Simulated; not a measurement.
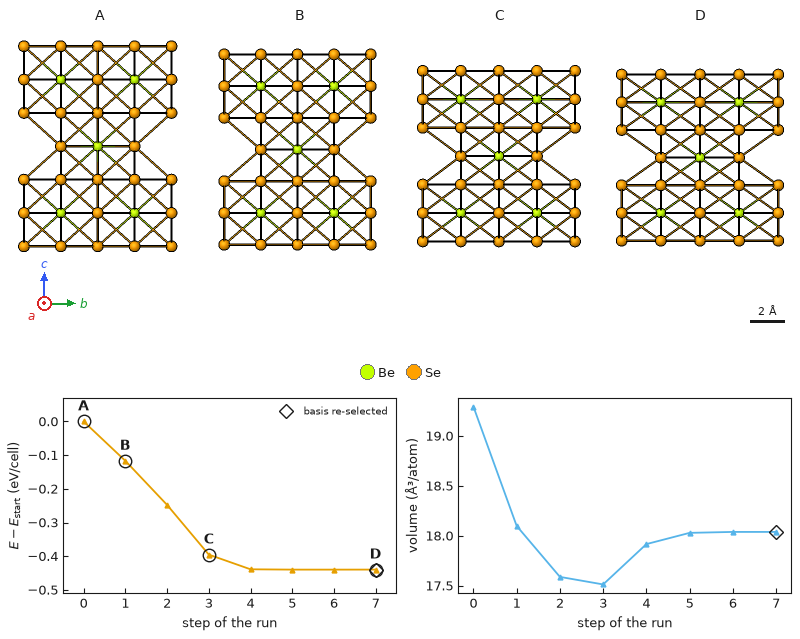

Frames of a relaxation of a crystal of BeSe3 (a generated structure, set up in I4/mmm), marked on the history of the run. The picture is a ball-and-stick view of the conventional cell (2 times the calculation's cell), seen along the a axis. Lengths and directions refer to the drawn axes.

Method: DFT PBE, scalar-relativistic, plane waves, PAW. (plane-wave cutoff 420 eV; k-point mesh 14 × 14 × 14; occupations gaussian; smearing width 0.1 eV; no spin polarisation; cell and atoms relaxed; force threshold 0.01 eV/Å; at most 80 steps)

> What happens along the run?

No atom moves by more than 0.005 Å relative to the cell. The drawn cell changes as follows: a = b 4.403 → 4.673 Å (+6.1 %), c 7.962 → 6.608 Å (−17.0 %); the volume changes by −6.5 %. Among the contacts that change: Se–Se 3.981 → 3.304 Å, Se–Se 3.113 → 3.304 Å, Be–Se 3.113 → 3.304 Å, Be–Se 2.968 → 2.862 Å. Among the angles between lasting bonds that change: Se–Se–Se 95.8° → 109.5°, Se–Se–Se 116.7° → 109.5°. The space group (tolerance 0.01 Å) goes from I4/mmm (No. 139) to Fm-3m (No. 225). The energy falls by 0.440 eV per cell of the calculation in 6 accepted moves (7 points after the start). All forces vanish by symmetry, so only the cell relaxes. The pressure goes from −3.03 to 0.00 GPa. At 1 point the geometry stayed and the basis and grid were re-selected for the new cell (energy shift of 0.1 meV per cell of the calculation at most each time). From step 0 to 1: volume −6.2 %, energy −0.117 eV per cell of the calculation. From step 1 to 3: volume −3.2 %, energy −0.278 eV per cell of the calculation. From step 3 to 7: volume +3.0 %, energy −44.5 meV per cell of the calculation.

| step | E − E(0), meV/atom | pressure, GPa | volume, Å³/atom | note |
| --- | --- | --- | --- | --- |
| 0 | 0.00 | -3.03 | 19.293 |  |
| 1 | -29.22 | 0.70 | 18.098 |  |
| 2 | -61.93 | 2.51 | 17.588 |  |
| 3 | -98.83 | 2.36 | 17.512 |  |
| 4 | -109.73 | 0.48 | 17.916 |  |
| 5 | -109.97 | 0.04 | 18.029 |  |
| 6 | -109.97 | 0.00 | 18.038 |  |
| 7 | -109.95 | 0.00 | 18.038 | same geometry, new basis |

The PBE cell relaxation behind this (4 atoms in its input) took 4.3 min on one thread of Arm Neoverse V2, with a peak memory of 0.67 GiB. Command: `dft run input.yaml --threads 1 --pin off --max-ram 2560MiB --backend cpu --events-out ev --progress --plain --runs-dir out`. The host was shared with other jobs. The program was a development build.
